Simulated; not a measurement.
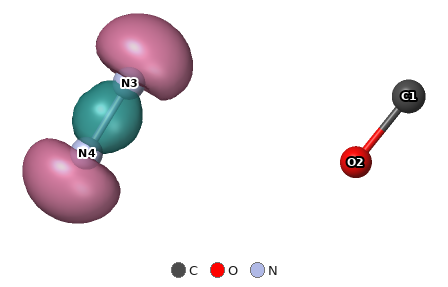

Figure. CO···N2 (SMILES [C-]#[O+].N#N). The HOMO−1 at ±0.3 Å⁻³ᐟ² (teal and pink are the two phases), seen across its widest extent.

Geometry: rigid move from PBE0-D4/def2-TZVP.

The calculation used RKS PBE0-D4/def2-TZVPPD.

**What is the character of this orbital?**

It lies mainly on N4 (about 50 %) and N3 (about 50 %); it is symmetric in the molecular plane (an in-plane orbital: σ, lone-pair or in-plane π type). Its energy is −12.21 eV.

Timing: the PBE0-D4/def2-TZVPPD run behind this (4 atoms in its input) took 0.85 s of wall time on 2 threads (processor not recorded). The program was a development build.
